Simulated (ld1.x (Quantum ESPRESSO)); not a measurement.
**Pseudopotential generation for rubidium: PAW, PBE**

Task: generate the file, and judge it by its errors in other configurations, its logarithmic derivatives, its ghosts and its cutoff.

The numbers are computed with ld1.x (Quantum ESPRESSO) 7.5 (PBE, scalar-relativistic, spin-unpolarised reference atom).

**1. Settings**

Typed settings, in words:

```
element                 : rubidium (Rb, Z = 37)
type                    : PAW
frozen core             : [Ar] 3d10
valence charge          : 9
reference configuration : 4s2 4p6 5s1 5p0
partial waves           : 4s (bound): rcut 1.90, rcutus 2.20 bohr; 5s (bound): rcut 1.90, rcutus 2.20 bohr; 4p (bound): rcut 2.35, rcutus 3.10 bohr; 5p (bound, empty): rcut 2.35, rcutus 3.10 bohr; 4d channel at -0.1 Ry: rc 2.55 bohr
local potential         : the d channel
core correction         : Bessel-smoothed model core inside 1.55 bohr
augmentation charge     : PSQ, inside the norm-conserving radii
```

**2. Generating the potential**

Input file Rb.in:

```
 &input
   title='Rb', zed=37., rel=1, dft='PBE', iswitch=3,
   config='[Kr] 4d-2 5s1 5p0',
   nld=3, rlderiv=3.35, eminld=-4.0, emaxld=5.0, deld=0.02
 /
 &inputp
   pseudotype=3, lpaw=.true., tm=.true., lloc=2,
   nlcc=.true., new_core_ps=.true., rcore=1.55,
   which_augfun='PSQ', rmatch_augfun_nc=.true.,
   file_pseudopw='Rb.UPF', file_wfcaegen='ae.wfc', file_wfcncgen='nc.wfc', file_beta='beta', file_chi='chi', file_wfcusgen='us.wfc'
 /
5
4S  1  0   2.00   0.00  1.90  2.20  0.0
5S  2  0   1.00   0.00  1.90  2.20  0.0
4P  2  1   6.00   0.00  2.35  3.10  0.0
5P  3  1   0.00   0.00  2.35  3.10  0.0
4D  3  2  -2.00  -0.10  2.55  2.55  0.0
 &test
   configts(1)='4s2 4p6 5s1 5p0'
 /
```

Run with:

```sh
$ ld1.x < Rb.in > Rb.out
```

The output, Rb.out (without the banner and most projector matrices):

```text
     Program LD1 v.7.5
     --------------------------- All-electron run ----------------------------

     Rb
     scalar relativistic calculation

     atomic number is 37.00
     dft =PBE   lsd =0 sic =0 latt =0  beta=0.20 tr2=1.0E-14
     Exchange-correlation= PBE
                           (   1   4   3   4   0   0   0)
     mesh =1219 r(mesh) = 100.89517 a.u. xmin = -7.00 dx = 0.01250
     1 Ry =  13.60569312 eV, c = 137.03599908

     n l     nl                  e(Ry)          e(Ha)          e(eV)
     1 0     1S 1( 2.00)     -1104.9653      -552.4827    -15033.8190
     2 0     2S 1( 2.00)      -147.6027       -73.8014     -2008.2376
     2 1     2P 1( 6.00)      -130.8456       -65.4228     -1780.2446
     3 0     3S 1( 2.00)       -21.9027       -10.9513      -298.0010
     3 1     3P 1( 6.00)       -16.5281        -8.2640      -224.8757
     4 0     4S 1( 2.00)        -2.3441        -1.1720       -31.8931
     4 1     4P 1( 6.00)        -1.1733        -0.5867       -15.9639
     3 2     3D 1(10.00)        -7.6412        -3.8206      -103.9637
     5 0     5S 1( 1.00)        -0.1640        -0.0820        -2.2314
     5 1     5P 1( 0.00)        -0.0550        -0.0275        -0.7488

     final scf error:  3.4E-15 reached in  35 iterations

     Etot =   -5962.397269 Ry,   -2981.198635 Ha,  -81122.547526 eV

     Ekin =    6106.474080 Ry,    3053.237040 Ha,   83082.812402 eV
     Encl =  -14369.272565 Ry,   -7184.636283 Ha, -195503.912926 eV
     Eh   =    2501.730071 Ry,    1250.865036 Ha,   34037.771627 eV
     Exc  =    -201.328856 Ry,    -100.664428 Ha,   -2739.218628 eV

     normalization and overlap integrals

     s(1S/1S) =  1.000000  <r> =   0.0403  <r2> =    0.0022  r(max) =   0.0264
     s(2S/2S) =  1.000000  <r> =   0.1778  <r2> =    0.0373  r(max) =   0.1498
     s(2P/2P) =  1.000000  <r> =   0.1551  <r2> =    0.0294  r(max) =   0.1196
     s(3S/3S) =  1.000000  <r> =   0.5106  <r2> =    0.2994  r(max) =   0.4500
     s(3P/3P) =  1.000000  <r> =   0.5188  <r2> =    0.3145  r(max) =   0.4444
     s(4S/4S) =  1.000000  <r> =   1.4556  <r2> =    2.4173  r(max) =   1.2543
     s(4P/4P) =  1.000000  <r> =   1.7265  <r2> =    3.4651  r(max) =   1.4213
     s(3D/3D) =  1.000000  <r> =   0.5253  <r2> =    0.3382  r(max) =   0.3922
     s(5S/5S) =  1.000000  <r> =   5.2464  <r2> =   31.6785  r(max) =   4.3780
     s(5P/5P) =  1.000000  <r> =   7.6044  <r2> =   66.9191  r(max) =   6.2126

     ------------------------ End of All-electron run ------------------------

     --------------------- Generating PAW atomic setup --------------------

      Generating local pot.: lloc=2, matching radius rcloc =   2.5500

      Computing core charge for nlcc:

       r > 1.55 : true rho core
      Core charge pseudized with two Bessel functions
      Integrated core pseudo-charge :   1.64
      Wfc-us  4S rcutus= 2.201  Estimated cut-off energy=    11.01 Ry
      Wfc-us  5S rcutus= 2.201  Estimated cut-off energy=    21.77 Ry
      Wfc-us  4P rcutus= 3.124  Estimated cut-off energy=     8.80 Ry
      Wfc-us  5P rcutus= 3.124  Estimated cut-off energy=    16.58 Ry

     Required augmentation: PSQ   radius:    3.100000

     Q pseudized with Bessel functions
     Expected ecutrho=      76.6922 due to l1=  0   l2=  1

     Estimated PAW energy = -239.853558 Ryd

     The PAW screened D coefficients
     2.83159     0.93386     0.00000     0.00000
     0.93386     0.26821     0.00000     0.00000
     0.00000     0.00000    -0.51133     0.23821
     0.00000     0.00000     0.23821     0.08082

     The PAW descreened D coefficients (US)
     0.23752    -6.61235     0.00000     0.00000
    -6.61235    -0.14658     0.00000     0.00000
     0.00000     0.00000     1.56082     0.01924
     0.00000     0.00000     0.01924    -0.65700

     ------------------- End of pseudopotential generation -------------------

     [... the all-electron block is printed once more ...]


     Computing logarithmic derivative in   3.34629
     Computing logarithmic derivative in   3.34629
     Computing the partial wave expansion
     R is outside the sphere for l=    0 j= 0.00
     R is outside the sphere for l=    0 j= 0.00
     R is outside the sphere for l=    1 j= 0.00
     R is outside the sphere for l=    1 j= 0.00
       no projector for channel:   2

     ---------------------- Testing the pseudopotential ----------------------

     Rb
     scalar relativistic calculation

     atomic number is 37.00   valence charge is  9.00
     dft = SLA  PW   PBX  PBC   lsd =0 sic =0 latt =0  beta=0.20 tr2=1.0E-14
     mesh =1219 r(mesh) = 100.89517 xmin = -7.00 dx = 0.01250

     n l     nl             e AE (Ry)        e PS (Ry)    De AE-PS (Ry)
     1 0     4S   1( 2.00)       -2.34410       -2.34409       -0.00001
     2 1     4P   1( 6.00)       -1.17332       -1.17332       -0.00001
     2 0     5S   1( 1.00)       -0.16400       -0.16400       -0.00000
     3 1     5P   1( 0.00)       -0.05503       -0.05503       -0.00000

     eps = 1.7E-15  iter = 11

     Etot =   -5962.397269 Ry,   -2981.198635 Ha,  -81122.547526 eV
     Etotps =  -239.853556 Ry,    -119.926778 Ha,   -3263.373871 eV

     Ekin =      75.339767 Ry,      37.669884 Ha,    1025.049755 eV
     Encl =    -152.482476 Ry,     -76.241238 Ha,   -2074.629773 eV
     Ehrt =      38.618023 Ry,      19.309012 Ha,     525.424973 eV
     Ecxc =    -201.328870 Ry,    -100.664435 Ha,   -2739.218826 eV
     (Ecc =      -1.732902 Ry,      -0.866451 Ha,     -23.577336 eV)

     ---------------------- End of pseudopotential test ----------------------
```

Wall time 1.7 s (1 thread of AMD EPYC 9R45, shared host). (Generation and the later configuration tests together.)

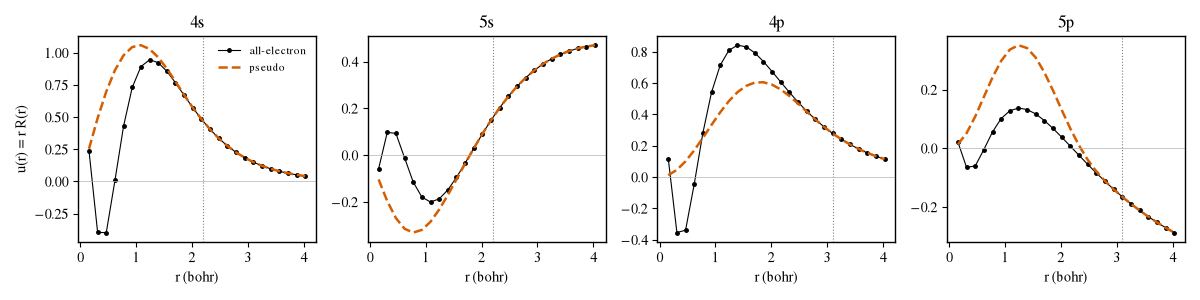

All-electron and pseudo partial waves (4s, 5s, 4p, 5p), with the matching radii dotted. The curves join 26 sampled radii, too few to resolve the innermost nodes.

**3. Testing the new file in other configurations**

Input file Rb.test.in:

```
 &input
   title='Rb', zed=37., rel=1, dft='PBE', iswitch=2,
   config='[Kr] 4d-2 5s1 5p0'
 /
 &test
   file_pseudo='Rb.UPF', nconf=6,
   configts(1)='4s2 4p6 5s1 5p0',
   configts(2)='4s2 4p6 5s0 5p0',
   configts(3)='4s2 4p6 5s0.5 5p0',
   configts(4)='4s2 4p6 5s0 5p1',
   configts(5)='4s2 4p5 5s1 5p0',
   configts(6)='4s1 4p6 5s1 5p0'
 /
```

Run with:

```sh
$ ld1.x < Rb.test.in > Rb.test.out
```

Rb.test.out, the pseudopotential blocks:

```text
     ---------------------- Testing the pseudopotential ----------------------

     Rb
     scalar relativistic calculation

     atomic number is 37.00   valence charge is  9.00
     dft =SLA  PW   PBX  PBC   lsd =0 sic =0 latt =0  beta=0.20 tr2=1.0E-14
     mesh =1219 r(mesh) = 100.89517 xmin = -7.00 dx = 0.01250

     n l     nl             e AE (Ry)        e PS (Ry)    De AE-PS (Ry)
     1 0     4S   1( 2.00)       -2.34410       -2.34409       -0.00001
     2 1     4P   1( 6.00)       -1.17332       -1.17332       -0.00001
     2 0     5S   1( 1.00)       -0.16400       -0.16400       -0.00000
     3 1     5P   1( 0.00)       -0.05503       -0.05503       -0.00000

     eps = 1.3E-16  iter = 10

     Etot =   -5962.397269 Ry,   -2981.198635 Ha,  -81122.547526 eV
     Etotps =  -239.853556 Ry,    -119.926778 Ha,   -3263.373871 eV

     Ekin =      75.339767 Ry,      37.669884 Ha,    1025.049755 eV
     Encl =    -152.482476 Ry,     -76.241238 Ha,   -2074.629773 eV
     Ehrt =      38.618023 Ry,      19.309012 Ha,     525.424973 eV
     Ecxc =    -201.328870 Ry,    -100.664435 Ha,   -2739.218826 eV
     (Ecc =      -1.732902 Ry,      -0.866451 Ha,     -23.577336 eV)

     ---------------------- End of pseudopotential test ----------------------
```

5 tests gave no usable energy difference (4s2 4p6 5s0 5p0; 4s2 4p6 5s0.5 5p0; 4s2 4p6 5s0 5p1; 4s2 4p5 5s1 5p0; others); the test run stopped with "negative rho".

**4. Scattering by logarithmic derivatives**

Taken from the files of the generation run. The phase is arctan(r·u′/u) with u = r·R, unwrapped, with energies in Ry. A pole is an energy at which the radial function vanishes at the test radius. The pseudo phase is shifted by a multiple of π to meet the all-electron one at the reference energy. Levels narrower than the energy grid can be missing from the poles. Left out: p, where the overlap operator is not positive , so their phases aren't trusted. The last column is the largest difference on the grid between −1 and +1 Ry.

| channel | radius (bohr) | reference (Ry) | poles AE | poles PS | window around the reference with phases within 0.05 rad (Ry) | largest difference near zero (rad) |
| --- | --- | --- | --- | --- | --- | --- |
| s | 3.35 | -0.16 | -2.31, 1.92 | -2.31, 1.92 | below 4.0 | 0.000 |
| d | 3.35 | -0.10 | 0.77, 4.48 | 0.77, 4.55 | below 2.1 | 0.001 |

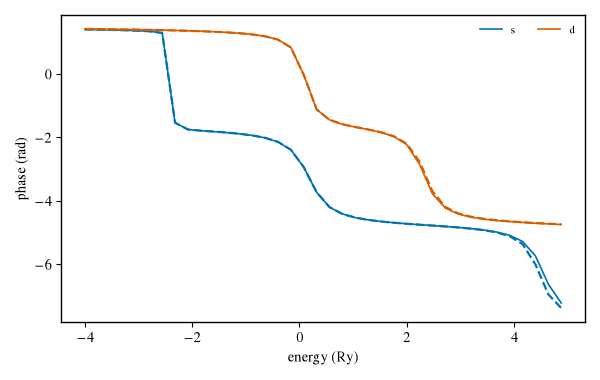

All-electron (solid) and pseudo (dashed) phases against energy.

**5. Cutoff and ghost test in a Bessel basis**

A separate test, outside the generator: the pseudo-atom's Hamiltonian at the reference potential is diagonalised in spherical Bessel functions j_l(qr) that vanish at 20 bohr, with q² up to the cutoff.

No cutoffs are read. The overlap operator is not positive in p (lowest eigenvalue -0.792), so the test is not defined there. The ghost test is not conclusive.

**6. Results**

```
                                                quantity                        value
                                                 cutoffs               not determined
                                            bound ghosts               not determined
                                     configuration tests  no usable energy difference
largest phase difference near zero energy, channels read                    0.001 rad
         lowest eigenvalue of the overlap (Bessel basis)                   -0.792 (p)
               density cutoff estimated by the generator                        77 Ry
```

**Reading.** The overlap operator is not positive definite in p, so a plane-wave run would break down once the basis is large enough. The test run broke off, so later configurations gave nothing; no test gave an energy difference. No cutoffs are read. Ghosts could not be judged. Near zero energy the phases of the channels with partial waves that could be evaluated agree within 0.001 rad. All of this concerns the isolated atom, not yet a solid.
